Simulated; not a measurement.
# Layer-resolved density of states of alpha-Al₂Se₃ ferroelectric layer monolayer

The density of states of alpha-Al₂Se₃ ferroelectric layer monolayer, projected onto the atoms of each layer (PBE-D3(BJ), 12 × 12 k-points in the plane). Symbols along the top name the layers, the dashed line is the valence edge. The brightest or darkest 1 % of values share one colour.

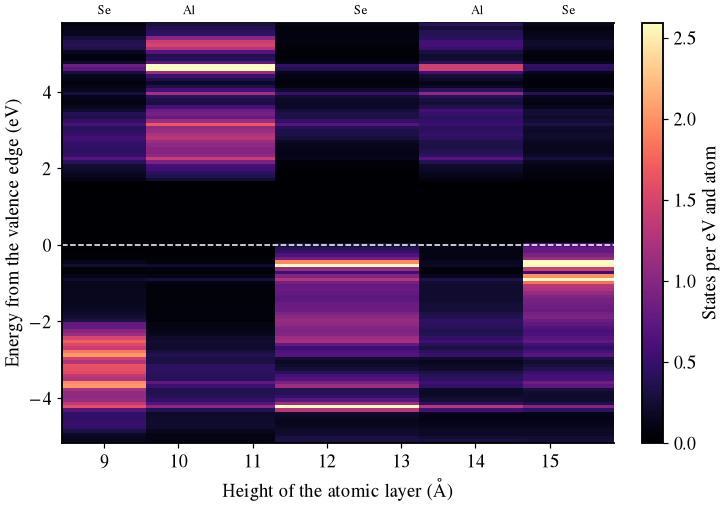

On this mesh of k-points the gap is 1.63 eV, and no layer has states in it. In the top 1 eV of the valence band the Se layer at 15.3 Å has the most states per atom (1.88 per eV), in the lowest 1 eV of the conduction band the Al layer at 10.1 Å (0.72). The sheet is a model: the run doesn't tell whether it can be made.

Values given without a source come from calculations.

Cost of the run (SCF, bands and DOS, PBE-D3(BJ), Al2Se3, 5 atoms, k-mesh 12×12×1, cutoff 420 eV): 26 s of wall time on 2 threads of Arm Neoverse V1, shared host.
